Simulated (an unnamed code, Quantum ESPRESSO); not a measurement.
# Pb: work function by face, part 3 of 6

Which face of Pb holds its electrons most tightly, and does packing explain the order?

Quantum ESPRESSO 7.5; plane-wave DFT, PBE, GBRV ultrasoft pseudopotentials; geometry and cross-check by the unnamed code with PAW datasets.

So far. Step 2 (Relaxation with the unnamed code of (111)): The relaxation lowers the energy by 6 meV an atom. Held were the atoms numbered 3; the forces quoted are those on the free ones. Step 6 (Potential by pp.x of (111)): On (111) the work function under LDA lies +0.33 eV from PBE's.

### 7. Relaxation with the unnamed code of (100)

Level of this step: plane-wave DFT, PBE, unnamed-code PAW (unnamed code).

input.yaml

```yaml
crystal:
  lattice:
    - [3.5001785669, 0.0, 0.0]
    - [0.0, 3.5001785669, 0.0]
    - [0.0, 0.0, 25.9]
  atoms:
    - { symbol: Pb, position: [0.0, 0.0, 0.3088803089] }
    - { symbol: Pb, position: [0.5, 0.5, 0.4044401544] }
    - { symbol: Pb, position: [0.0, 0.0, 0.5] }
    - { symbol: Pb, position: [0.5, 0.5, 0.5955598456] }
    - { symbol: Pb, position: [0.0, 0.0, 0.6911196911] }
kpoints:
  mp_grid: { grid: [8, 8, 1] }
hamiltonian:
  xc: pbe
scf:
  occupations: { method: fermi_dirac, width: 0.1 }
  convergence: { dr2_threshold: 1.0e-08 }
efield:
  axis: 3
  dipole_correction: true
  ramp_position: 0.97
  ramp_width: 0.04
relax:
  f_tol: 0.01
  constraints: [{ sites: [2] }]
output:
  write_potential: true
  write_density: true
  volumetric_format: npy
```

Command:

```bash
dft run input.yaml --threads 4 --pin off --max-ram 8192MiB --backend cpu --events-out ev --progress --plain --runs-dir out
```

Numbers of over 12 decimals in the logs are rounded to 6 here.

Output:

```text
[...]
Crystal: 5 atoms, lattice volume = 317.307 Å³
Basis set: ecut = 420 eV, 6155 PW (Γ), exchange–correlation on 48×48×360 points (8 copies of the dense FFT grid, shifted against one another)
Bands: 42, of which v1, the nominal top of the filled ones, is band 35 counted from 1 (34 counted from 0)
Symmetry: 8 space group operations
k-points: 15 of 64
[...]
SCF iter   1: F=—  HF=-59531.564867 eV  |F-HF|=—  |Δ(HF+E_count)|=         —  Δρ=7.70e-4  dr2=4.82e-3  ethr=1.77e-3  p=0.000 e·Å  D=2.10e-4 V/Å  ΔV_dip=-0.01 eV  dr2_dipole=2.13e-5  V_vac-E_F(+/−)=3.67/3.68 eV  ⟨swp⟩=8.1  Hψ=2642  notcnv=0
[...]
SCF iter   7: F=-59531.567380 eV  HF=-59531.567380 eV  |F-HF|=3.94e-9  |Δ(HF+E_count)|=   1.05e-8  Δρ=1.19e-6  dr2=7.41e-9  ethr=1.43e-11  p=0.000 e·Å  D=6.66e-7 V/Å  ΔV_dip=-0.00 eV  dr2_dipole=1.16e-12  V_vac-E_F(+/−)=3.71/3.71 eV  ⟨swp⟩=8.1  Hψ=4816  notcnv=0
SCF 1 converged in 7 iterations: F = -59531.567380 eV  dr2 = 7.41e-9
[...]
relax step   1: F+E_penalty+E_count = -59531.56737962 eV  Δ(F+E_penalty+E_count) = +0.000e0 eV  max|allowed force component| = 4.819e-1 eV/Å  Δτ_max = 0.0000 Å  (7 SCF iters, accepted)
[...]
SCF iter   7: F=-59531.655747 eV  HF=-59531.655747 eV  |F-HF|=4.75e-9  |Δ(HF+E_count)|=   7.78e-8  Δρ=1.13e-6  dr2=5.57e-9  ethr=1.43e-11  p=0.000 e·Å  D=2.69e-7 V/Å  ΔV_dip=-0.00 eV  dr2_dipole=4.58e-13  V_vac-E_F(+/−)=3.75/3.75 eV  ⟨swp⟩=9.8  Hψ=4550  notcnv=0
SCF 2 converged in 7 iterations: F = -59531.655747 eV  dr2 = 5.57e-9
[...]
relax step   2: F+E_penalty+E_count = -59531.65574693 eV  Δ(F+E_penalty+E_count) = -8.837e-2 eV  max|allowed force component| = 4.461e-2 eV/Å  Δτ_max = 0.1927 Å  (7 SCF iters, accepted)
SCF iter   1: F=—  HF=-59531.659470 eV  |F-HF|=—  |Δ(HF+E_count)|=         —  Δρ=6.40e-4  dr2=5.17e-3  ethr=6.26e-5  p=0.000 e·Å  D=2.13e-7 V/Å  ΔV_dip=-0.00 eV  dr2_dipole=1.79e-12  V_vac-E_F(+/−)=3.75/3.75 eV  ⟨swp⟩=4.3  Hψ=1750  notcnv=0  defer=1
[...]
SCF iter   6: F=-59531.659205 eV  HF=-59531.659205 eV  |F-HF|=5.92e-9  |Δ(HF+E_count)|=   3.42e-8  Δρ=1.21e-6  dr2=6.39e-9  ethr=1.43e-11  p=0.000 e·Å  D=2.70e-7 V/Å  ΔV_dip=-0.00 eV  dr2_dipole=3.92e-13  V_vac-E_F(+/−)=3.75/3.75 eV  ⟨swp⟩=8.0  Hψ=4945  notcnv=0
SCF 3 converged in 6 iterations: F = -59531.659205 eV  dr2 = 6.39e-9
relax step   3: F+E_penalty+E_count = -59531.65920527 eV  Δ(F+E_penalty+E_count) = -3.458e-3 eV  max|allowed force component| = 1.357e-2 eV/Å  Δτ_max = 0.0489 Å  (6 SCF iters, accepted)
[...]
relax step   4: F+E_penalty+E_count = -59531.65924655 eV  Δ(F+E_penalty+E_count) = -4.128e-5 eV  max|allowed force component| = 1.838e-2 eV/Å  Δτ_max = 0.0184 Å  (6 SCF iters, accepted)
SCF iter   1: F=—  HF=-59531.659363 eV  |F-HF|=—  |Δ(HF+E_count)|=         —  Δρ=6.77e-5  dr2=5.79e-5  ethr=9.25e-7  p=0.000 e·Å  D=3.14e-7 V/Å  ΔV_dip=-0.00 eV  dr2_dipole=1.18e-12  V_vac-E_F(+/−)=3.75/3.75 eV  ⟨swp⟩=3.3  Hψ=1424  notcnv=0  defer=4
[...]
SCF iter   5: F=-59531.659355 eV  HF=-59531.659355 eV  |F-HF|=1.60e-10  |Δ(HF+E_count)|=   5.20e-8  Δρ=7.23e-7  dr2=1.60e-9  ethr=1.43e-11  p=0.000 e·Å  D=3.65e-7 V/Å  ΔV_dip=-0.00 eV  dr2_dipole=2.73e-14  V_vac-E_F(+/−)=3.75/3.75 eV  ⟨swp⟩=9.2  Hψ=4356  notcnv=0
SCF 5 converged in 5 iterations: F = -59531.659355 eV  dr2 = 1.60e-9
relax step   5: F+E_penalty+E_count = -59531.65935539 eV  Δ(F+E_penalty+E_count) = -1.088e-4 eV  max|allowed force component| = 5.913e-4 eV/Å  Δτ_max = 0.0071 Å  (5 SCF iters, accepted)
NSCF: frozen V_eff on 15 k-points
[...]
SCF converged after 5 iterations
Free energy (F): -59531.659355 eV
[...]
Internal energy: -59531.574816 eV  (E = F + TS)
E sigma→0 (E₀):  -59531.617086 eV
Entropy (-TS):   -0.084540 eV (-16.908 meV/atom)
Fermi energy:    3.270340 eV
Dipole field:    D = 0.000000 V/Å  (p = 0.000000 e·Å, saw-weighted, corrected)
Work function:   Φ+ = 3.7454 eV   Φ− = 3.7455 eV
[...]
--- Forces (eV/Å), atoms counted from 1 ---
  atom   1  Pb    -0.00000000     0.00000000     0.00059131
  atom   2  Pb    -0.00000000     0.00000000    -0.00031313
  atom   3  Pb    -0.00000000     0.00000000    -0.00000005
  atom   4  Pb     0.00000000     0.00000000     0.00031319
  atom   5  Pb    -0.00000000     0.00000000    -0.00059130
  max |Σ_I F_I| component: 1.63e-8 eV/Å
--- Band table (eV; the first three rows and the last of 15) ---
  k-point 0: bands = [... 31 lower, 2.0482, 3.9959, 5.8457, 5.9168, 5.9168, 6.3189, 6.3189, 6.8176, ... 3 higher]
  k-point 1: bands = [... 31 lower, 2.1020, 3.4813, 4.3200, 5.0591, 5.3785, 6.1423, 6.4436, 6.5348, ... 3 higher]
  k-point 2: bands = [... 31 lower, 1.5587, 1.9864, 2.3512, 3.7405, 3.9713, 5.3581, 5.6861, 6.7936, ... 3 higher]
  k-point 14: bands = [... 31 lower, 0.5826, 0.9903, 0.9903, 2.1581, 2.1581, 3.6202, 3.6202, 4.1314, ... 3 higher]
--- Relaxed structure (5 steps of the walk, 5 accepted, 0 SCFs on fresh bases) ---
  F+E_penalty+E_count = -59531.65935539 eV   max|allowed force component| = 5.913e-4 eV/Å
  atoms:
    - { symbol: Pb, position: [0, 0.0, 0.302026] }
    - { symbol: Pb, position: [0.5, 0.5, 0.394992] }
    - { symbol: Pb, position: [0.0, 0.0, 0.500000] }
    - { symbol: Pb, position: [0.5, 0.5, 0.605008] }
    - { symbol: Pb, position: [0, 0.0, 0.697974] }
```

Run time: 30 s. Hardware: 4 threads of Arm Neoverse N1, shared host; peak memory 0.65 GiB; 1.9 min of CPU time.

Step by step:

| step | energy less that of the first step (eV) | largest force component (eV/Å) |
| --- | --- | --- |
| 1 | 0.0000 | 0.4819 |
| 2 | -0.0884 | 0.0446 |
| 3 | -0.0918 | 0.0136 |
| 4 | -0.0919 | 0.0184 |
| 5 | -0.0920 | 0.0006 |

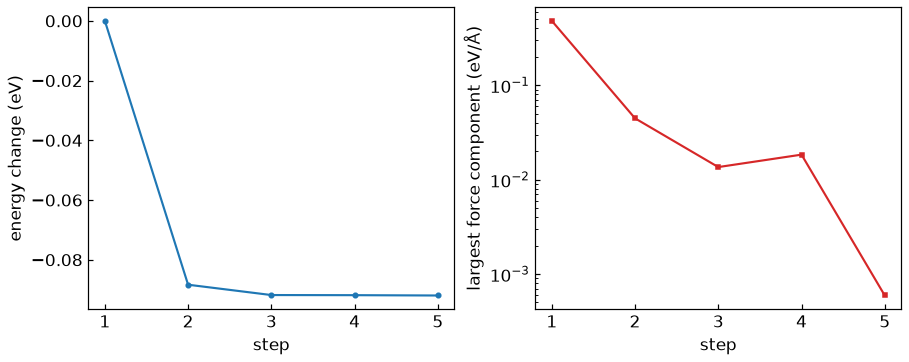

Energy and largest force along the relaxation.

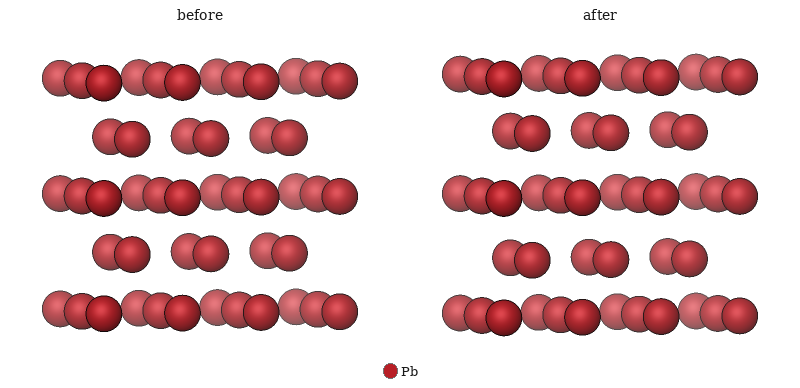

The structure before and after the relaxation, drawn at the same scale.

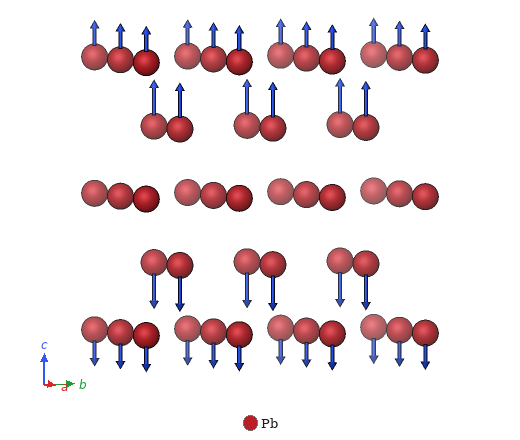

Displacements in the relaxation, exaggerated; the longest in the cell stands for 0.24 Å. 2×3×1 cells are drawn. Some periodic images of atoms are drawn too.

The atoms that moved most (Å):

| atom | dx | dy | dz | length |
| --- | --- | --- | --- | --- |
| Pb2 | 0.000 | 0.000 | -0.245 | 0.245 |
| Pb4 | 0.000 | 0.000 | 0.245 | 0.245 |
| Pb1 | 0.000 | 0.000 | -0.178 | 0.178 |
| Pb5 | 0.000 | 0.000 | 0.178 | 0.178 |

Final coordinates:

```xyz
5
Lattice="3.5002 0.0000 0.0000 0.0000 3.5002 0.0000 0.0000 0.0000 25.9000" Properties=species:S:1:pos:R:3
Pb    0.0000    0.0000    7.8225
Pb    1.7501    1.7501   10.2303
Pb    0.0000    0.0000   12.9500
Pb    1.7501    1.7501   15.6697
Pb    0.0000    0.0000   18.0775
```

The relaxation lowers the energy by 18 meV an atom. Held were the atoms numbered 3; the forces quoted are those on the free ones.

This step gave:

| Quantity | Value |
| --- | --- |
| free energy | -59531.6594 eV |
| energy at zero smearing | -59531.6171 eV |
| smearing term TS | 0.08454 eV |
| Fermi energy | 3.270 eV |
| symmetry operations | 8 |
| work function of the upper face | 3.745 eV |
| work function of the lower face | 3.745 eV |
| dipole along the normal | 3.30e-7 e·Å |

### 8. Self-consistent run of (100), PBE

Level of this step: plane-wave DFT, PBE, GBRV ultrasoft pseudopotentials (Quantum ESPRESSO 7.5).

100.pbe.in

```
&control
  prefix = '100.pbe'
  outdir = './out'
  pseudo_dir = './pseudo'
  calculation = 'scf'
  tprnfor = .true.
/
&system
  ibrav = 0
  nat = 5
  ntyp = 1
  ecutwfc = 40
  ecutrho = 200
  occupations = 'smearing'
  smearing = 'mv'
  degauss = 0.02
/
&electrons
  conv_thr = 1e-07
  mixing_beta = 0.4
  electron_maxstep = 120
  mixing_mode = 'local-TF'
/
ATOMIC_SPECIES
  Pb  207.2000  pb_pbe_v1.uspp.F.UPF
CELL_PARAMETERS angstrom
  3.50017856690000 0.00000000000000 0.00000000000000
  0.00000000000000 3.50017856690000 0.00000000000000
  0.00000000000000 0.00000000000000 25.90000000000000
ATOMIC_POSITIONS crystal
  Pb  0.000000000000 0.000000000000 0.302025550812
  Pb  0.500000000000 0.500000000000 0.394991972407
  Pb  0.000000000000 0.000000000000 0.500000000000
  Pb  0.500000000000 0.500000000000 0.605008026222
  Pb  -0.000000000000 0.000000000000 0.697974447514
K_POINTS automatic
  8 8 1 0 0 0
```

Command:

```bash
OMP_NUM_THREADS=1 mpirun -n 4 pw.x -nk 4 -in 100.pbe.in > 100.pbe.out
```

Output:

```text
[banner, memory and clock lines left out]
Program PWSCF v.7.5 starts
[citation notice left out]

[...]
Message from routine setup:
[...]
bravais-lattice index     =            0
     lattice parameter (alat)  =       6.6144  a.u.
     unit-cell volume          =    2141.2963 (a.u.)^3
     number of atoms/cell      =            5
     number of atomic types    =            1
     number of electrons       =        70.00
     number of Kohn-Sham states=           42
     kinetic-energy cutoff     =      40.0000  Ry
     charge density cutoff     =     200.0000  Ry
     scf convergence threshold =      1.0E-07
     mixing beta               =       0.4000
     number of iterations used =            8  local-TF  mixing
     Exchange-correlation= SLA  PW   PBE  PBE
                           (   1   4   3   4   0   0   0)

[...]
PseudoPot. # 1 for Pb read from file:
     ./pseudo/pb_pbe_v1.uspp.F.UPF
     Pseudo is Ultrasoft + core correction, Zval = 14.0
     Generated by new atomic code, or converted to UPF format
     Using radial grid of  899 points,  6 beta functions with:
                l(1) =   0
                l(2) =   0
                l(3) =   1
                l(4) =   1
                l(5) =   2
                l(6) =   2
     Q(r) pseudized with  6 coefficients,  rinner =    1.000   1.000   1.000
                                                       1.000   1.000

     atomic species   valence    mass     pseudopotential
     Pb               14.00   207.20000     Pb( 1.00)

     16 Sym. Ops., with inversion, found

[...]
number of k points=    15  Marzari-Vanderbilt smearing, width (Ry)=  0.0200
[...]
Dense  grid:   102093 G-vectors     FFT dimensions: (  30,  30, 225)

     Smooth grid:    73197 G-vectors     FFT dimensions: (  27,  27, 200)

     Check: negative core charge=   -0.000007

     Initial potential from superposition of free atoms

     starting charge      69.9882, renormalised to      70.0000

     negative rho (up, down):  7.707E-02 0.000E+00
     Starting wfcs are   45 randomized atomic wfcs

     Self-consistent Calculation

     iteration #  1     ecut=    40.00 Ry     beta= 0.40
     Davidson diagonalization with overlap
     ethr =  1.00E-02,  avg # of iterations =  2.6

     Threshold (ethr) on eigenvalues was too large:
     Diagonalizing with lowered threshold

     Davidson diagonalization with overlap
     ethr =  7.27E-05,  avg # of iterations =  4.4

     negative rho (up, down):  7.586E-02 0.000E+00

     total energy              =    -820.75735816 Ry
     estimated scf accuracy    <       0.06148956 Ry

     iteration #  2     ecut=    40.00 Ry     beta= 0.40
[...]
negative rho (up, down):  7.494E-02 0.000E+00

[...]
total energy              =    -820.74780736 Ry
     estimated scf accuracy    <       0.03942687 Ry

     iteration #  3     ecut=    40.00 Ry     beta= 0.40
[...]
negative rho (up, down):  7.572E-02 0.000E+00

[...]
total energy              =    -820.75155467 Ry
     estimated scf accuracy    <       0.00278418 Ry

     iteration #  4     ecut=    40.00 Ry     beta= 0.40
[...]
negative rho (up, down):  7.638E-02 0.000E+00

[...]
total energy              =    -820.75119625 Ry
     estimated scf accuracy    <       0.00235574 Ry

     iteration #  5     ecut=    40.00 Ry     beta= 0.40
[...]
negative rho (up, down):  7.535E-02 0.000E+00

[...]
total energy              =    -820.75127040 Ry
     estimated scf accuracy    <       0.00095639 Ry

     iteration #  6     ecut=    40.00 Ry     beta= 0.40
[...]
negative rho (up, down):  7.608E-02 0.000E+00

[...]
total energy              =    -820.75126754 Ry
     estimated scf accuracy    <       0.00035762 Ry

     iteration #  7     ecut=    40.00 Ry     beta= 0.40
[...]
negative rho (up, down):  7.889E-02 0.000E+00

[...]
total energy              =    -820.75150249 Ry
     estimated scf accuracy    <       0.00014238 Ry

     iteration #  8     ecut=    40.00 Ry     beta= 0.40
[...]
negative rho (up, down):  7.982E-02 0.000E+00

[...]
total energy              =    -820.75156470 Ry
     estimated scf accuracy    <       0.00001456 Ry

     iteration #  9     ecut=    40.00 Ry     beta= 0.40
[...]
negative rho (up, down):  7.916E-02 0.000E+00

[...]
total energy              =    -820.75158830 Ry
     estimated scf accuracy    <       0.00000349 Ry

     iteration # 10     ecut=    40.00 Ry     beta= 0.40
[...]
negative rho (up, down):  7.905E-02 0.000E+00

[...]
total energy              =    -820.75159033 Ry
     estimated scf accuracy    <       0.00000169 Ry

     iteration # 11     ecut=    40.00 Ry     beta= 0.40
[...]
negative rho (up, down):  7.912E-02 0.000E+00

[...]
End of self-consistent calculation

          k = 0.0000 0.0000 0.0000 (  9155 PWs)   bands (ev):

   -13.7210 -13.7121 -13.6832 -13.6369 -13.6216 -13.6061 -13.5977 -13.5962
   -13.5484 -13.5484 -13.5264 -13.5264 -13.4757 -13.4757 -13.4678 -13.4622
   -13.4280 -13.4232 -13.4036 -13.3341 -13.3341 -13.3331 -13.3284 -13.3130
   -13.3130  -7.7921  -7.4872  -6.4255  -5.0240  -4.1418   0.7483   2.2036
     4.1456   5.9655   6.0758   6.0758   6.4743   6.4743   6.8783   6.8970
     7.6733   7.6733

          k = 0.0000 0.1250 0.0000 (  9175 PWs)   bands (ev):

   -13.6955 -13.6877 -13.6616 -13.6182 -13.6063 -13.5875 -13.5871 -13.5786
   -13.5528 -13.5418 -13.5290 -13.5257 -13.4977 -13.4850 -13.4527 -13.4474
   -13.4411 -13.4325 -13.4191 -13.3533 -13.3412 -13.3395 -13.3358 -13.3246
   -13.3136  -7.5951  -7.2902  -6.2444  -4.8811  -4.0486   0.9513   2.2577
     3.6327   4.4770   5.2171   5.5335   6.3012   6.5775   6.6662   6.6899
     7.4145   7.5275

[...]
the Fermi energy is     3.4117 ev

!    total energy              =    -820.75159081 Ry
     estimated scf accuracy    <       0.00000006 Ry
     smearing contrib. (-TS)   =       0.00102557 Ry
     internal energy E=F+TS    =    -820.75261637 Ry

     The total energy is F=E-TS. E is the sum of the following terms:
     one-electron contribution =   -3107.94060407 Ry
     hartree contribution      =    1587.71575636 Ry
     xc contribution           =    -316.78746438 Ry
     ewald contribution        =    1016.25969572 Ry

     convergence has been achieved in  11 iterations

     negative rho (up, down):  7.912E-02 0.000E+00

     Forces acting on atoms (cartesian axes, Ry/au):

     atom    1 type  1   force =     0.00000000    0.00000000    0.00061224
     atom    2 type  1   force =     0.00000000    0.00000000   -0.00077766
     atom    3 type  1   force =     0.00000000    0.00000000    0.00000000
     atom    4 type  1   force =     0.00000000    0.00000000    0.00077766
     atom    5 type  1   force =     0.00000000    0.00000000   -0.00061224

     Total force =     0.001400     Total SCF correction =     0.001411
     SCF correction compared to forces is large: reduce conv_thr to get better values

[...]
```

Hardware: 4 MPI ranks.

Numbers from this step:

```
free energy  : -11166.8943 eV
Fermi energy : 3.412 eV
```

### 9. Electrostatic potential of (100)

100.pbe.pot.in

```
&inputpp
  prefix = '100.pbe'
  outdir = './out'
  filplot = '100.pbe.pot.dat'
  plot_num = 11
/
```

Command:

```bash
OMP_NUM_THREADS=1 mpirun -n 4 pp.x -in 100.pbe.pot.in > 100.pbe.pot.out
```

Output:

```text
[banner, memory and clock lines left out]
Program POST-PROC v.7.5 starts
[citation notice left out]

[...]
./out/100.pbe.save/

[...]
negative rho (up, down):  7.912E-02 0.000E+00

     Calling punch_plot, plot_num =  11
     Writing data to file  100.pbe.pot.dat
     Message from routine chdens:
     namelist plot not found or invalid, exiting
```

Read from the output:

| Item | Value |
| --- | --- |
| work function of the upper face | 3.752 eV |
| slope of the potential above | 4.65e-4 eV/Å |
| upper vacuum line continued to the top atoms, over the Fermi level | 3.749 eV |
| work function of the lower face | 3.752 eV |
| slope of the potential below | -3.09e-4 eV/Å |
| lower vacuum line continued to the bottom atoms, over the Fermi level | 3.750 eV |

The potential energy, planar mean oscillates, so the rows of the table below give means over windows of 2.65 Å about each position, cut where the curve ends. Its maxima inside the range that stand out by 2 % of the span (Å: eV): 9.0: -0.352, 11.6: 1.01, 14.3: 1.01, 16.9: -0.352. Its minima: 7.8: -13.5, 10.2: -13.5, 13.0: -13.4, 15.7: -13.5, 18.1: -13.5.

Electrostatic potential energy of an electron; zero at the Fermi level. The potential energy, planar mean by z; means over each step:

| z (Å) | potential energy, planar mean (eV) |
| --- | --- |
| 1.32 | 3.75 |
| 3.97 | 3.74 |
| 6.62 | -1.94 |
| 9.27 | -7.25 |
| 11.92 | -5.48 |
| 14.57 | -5.47 |
| 17.22 | -7.11 |
| 19.87 | 1.63 |
| 22.52 | 3.75 |
| 25.17 | 3.75 |

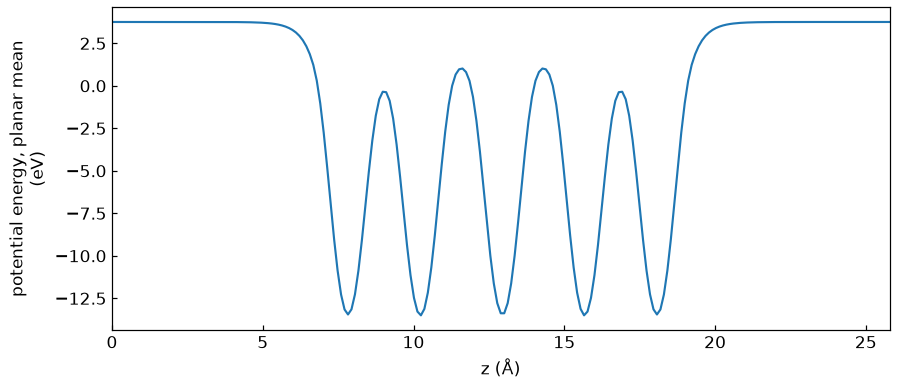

Potential energy, planar mean, plotted against z.

### 10. SCF with pw.x of (100), LDA

Level of this step: plane-wave DFT, LDA, GBRV ultrasoft pseudopotentials (Quantum ESPRESSO 7.5).

100.lda.in is the input of step 8 with these lines changed:

```diff
@@ -1,3 +1,3 @@
 &control
-  prefix = '100.pbe'
+  prefix = '100.lda'
   outdir = './out'
@@ -24,3 +24,3 @@
 ATOMIC_SPECIES
-  Pb  207.2000  pb_pbe_v1.uspp.F.UPF
+  Pb  207.2000  pb_lda_v1.uspp.F.UPF
 CELL_PARAMETERS angstrom
```

Command:

```bash
OMP_NUM_THREADS=1 mpirun -n 4 pw.x -nk 4 -in 100.lda.in > 100.lda.out
```

Output:

```text
[banner, memory and clock lines left out]
Program PWSCF v.7.5 starts
[...]
Message from routine setup:
[...]
number of electrons       =        70.00
     number of Kohn-Sham states=           42
     kinetic-energy cutoff     =      40.0000  Ry
     charge density cutoff     =     200.0000  Ry
[...]
number of k points=    15  Marzari-Vanderbilt smearing, width (Ry)=  0.0200
[...]
Dense  grid:   102093 G-vectors     FFT dimensions: (  30,  30, 225)
[...]
negative rho (up, down):  7.767E-02 0.000E+00
     Starting wfcs are   45 randomized atomic wfcs
[...]
negative rho (up, down):  7.631E-02 0.000E+00
[...]
estimated scf accuracy    <       0.05962849 Ry
[...]
negative rho (up, down):  7.500E-02 0.000E+00
[...]
estimated scf accuracy    <       0.03705771 Ry
[...]
negative rho (up, down):  7.603E-02 0.000E+00
[...]
estimated scf accuracy    <       0.00230637 Ry
[...]
negative rho (up, down):  7.667E-02 0.000E+00
[...]
estimated scf accuracy    <       0.00204930 Ry
[...]
negative rho (up, down):  7.575E-02 0.000E+00
[...]
estimated scf accuracy    <       0.00092764 Ry
[...]
negative rho (up, down):  7.645E-02 0.000E+00
[...]
estimated scf accuracy    <       0.00029954 Ry
[...]
negative rho (up, down):  7.903E-02 0.000E+00
[...]
estimated scf accuracy    <       0.00011791 Ry
[...]
negative rho (up, down):  8.002E-02 0.000E+00
[...]
estimated scf accuracy    <       0.00001518 Ry
[...]
negative rho (up, down):  7.934E-02 0.000E+00
[...]
estimated scf accuracy    <       0.00000453 Ry
[...]
negative rho (up, down):  7.931E-02 0.000E+00
[...]
estimated scf accuracy    <       0.00000195 Ry
[...]
negative rho (up, down):  7.938E-02 0.000E+00
[...]
the Fermi energy is     3.0592 ev
!    total energy              =    -820.08116113 Ry
     estimated scf accuracy    <       0.00000009 Ry
     smearing contrib. (-TS)   =       0.00103178 Ry
     internal energy E=F+TS    =    -820.08219292 Ry
[...]
one-electron contribution =   -3108.61258888 Ry
     hartree contribution      =    1587.60781252 Ry
     xc contribution           =    -315.33711227 Ry
     ewald contribution        =    1016.25969572 Ry
     convergence has been achieved in  11 iterations
     negative rho (up, down):  7.938E-02 0.000E+00
[...]
Total force =     0.021620     Total SCF correction =     0.002276
[...]
```

Numbers from this step:

| Property | Result |
| --- | --- |
| free energy | -11157.7726 eV |
| Fermi energy | 3.059 eV |

### 11. Potential by pp.x of (100)

100.lda.pot.in

```
&inputpp
  prefix = '100.lda'
  outdir = './out'
  filplot = '100.lda.pot.dat'
  plot_num = 11
/
```

Command:

```bash
OMP_NUM_THREADS=1 mpirun -n 4 pp.x -in 100.lda.pot.in > 100.lda.pot.out
```

Read from the output:

```
work function of the upper face                                       : 4.075 eV
slope of the potential above                                          : 3.46e-4 eV/Å
upper vacuum line continued to the top atoms, over the Fermi level    : 4.073 eV
work function of the lower face                                       : 4.075 eV
slope of the potential below                                          : -2.28e-4 eV/Å
lower vacuum line continued to the bottom atoms, over the Fermi level : 4.074 eV
```

On (100) the work function under LDA lies +0.32 eV from PBE's.

[end of part 3 of 6]

[Logs are printed without paths, hosts, clocks, repeated set-up lines and the standing remarks that a program may print on its own settings, such as how far it seeks lower states.]

[Hosts, paths, dates, database ids (printed as entryN), source tags and the programs' standing remarks are cut or masked in the printed files.]

[Maps of the electrostatic potential energy from the unnamed code leave out the sawtooth potential of an applied field or a dipole correction, so their vacuum need not be flat; planar profiles and work functions include it.]
